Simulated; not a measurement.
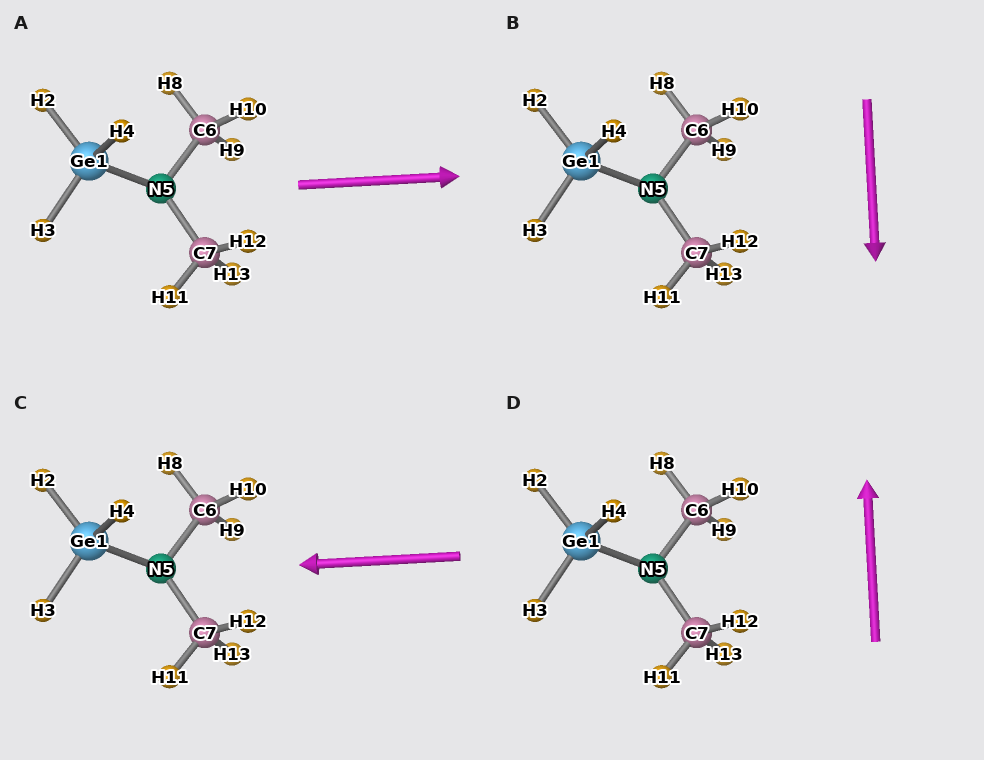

The same molecule four times, each with an arrow. Computed geometry: PBE0-D4/def2-TZVP optimisation. Level of theory: RKS PBE0-D4/def2-TZVP.

**Which arrow points along the dipole moment, from the negative to the positive end?**

A. The dipole moment is 0.48 D; it points from the side of H2, H3 to the side of H10, H12 (the outermost atoms at the two ends).

A run of the PBE0-D4/def2-TZVP vibrational analysis behind this (13 atoms in its input) took 1.9 min on 8 threads of Arm Neoverse V2. The host was shared, so the time is rough. The program was a development build.
